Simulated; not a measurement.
System: ThTeO, space group P4/nmm, 6 atoms in the cell, PbFCl type.

```xyz
6
Lattice="4.0285 0.0000 0.0000 0.0000 4.0285 0.0000 0.0000 0.0000 9.1831" Properties=species:S:1:pos:R:3 pbc="T T T"
Th    2.0142    0.0000    1.3245
Th    0.0000    2.0142    7.8586
O     0.0000    0.0000    0.0000
O     2.0142    2.0142    0.0000
Te    2.0142    0.0000    6.2139
Te    0.0000    2.0142    2.9692
```

Method: DFT PBE, spin-orbit coupling, plane waves, PAW, 8×8×4 k mesh, 420 eV cutoff, Gaussian smearing of 0.05 eV.

What will the band structure and density of states look like? The path is Γ–X–M–Γ–Z–R–A–Z|X–R|M–A.

A semiconductor. The gap along this path is 0.44 eV and direct: both edges lie at Γ. The top valence band spans 1.6 eV and the lowest conduction band 1.3 eV. The direct gaps are 0.44 eV at Γ, 0.70 eV at Z and 3.31 eV at M. By projected weight, the top eV of the valence band is Te 5p (70 %) and Th 6d (15 %); the bottom eV of the conduction band is Th 5f (55 %) and Th 6d (35 %). The gap is of charge-transfer type, from anion p to metal f states.

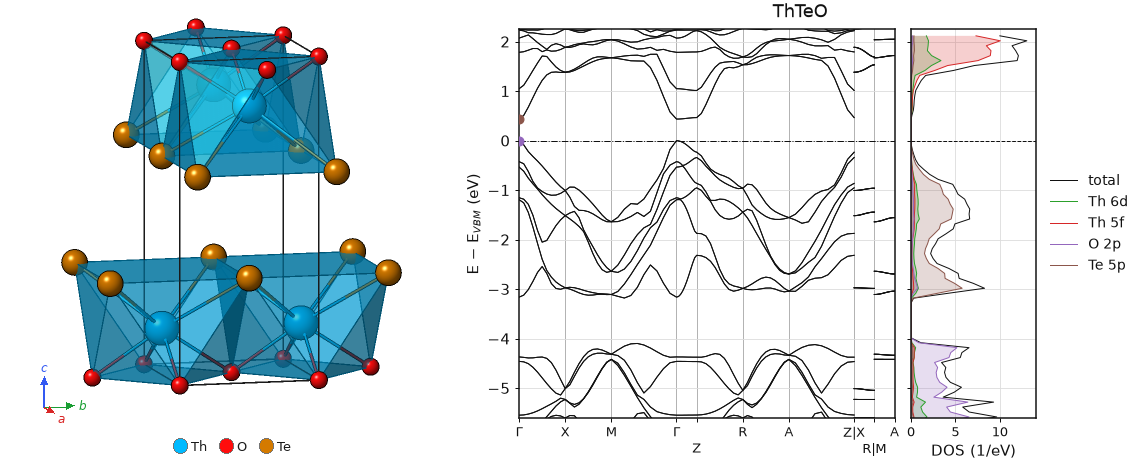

Band structure and density of states, beside the structure. Energies are counted from the top of the valence band. The partial curves are projected on Löwdin-orthogonalised atomic shells.

Time and hardware: the run behind this (6 atoms in its input, 3 SCF iterations) took 97 s of wall time on 8 threads (processor not recorded). The program was a development build.
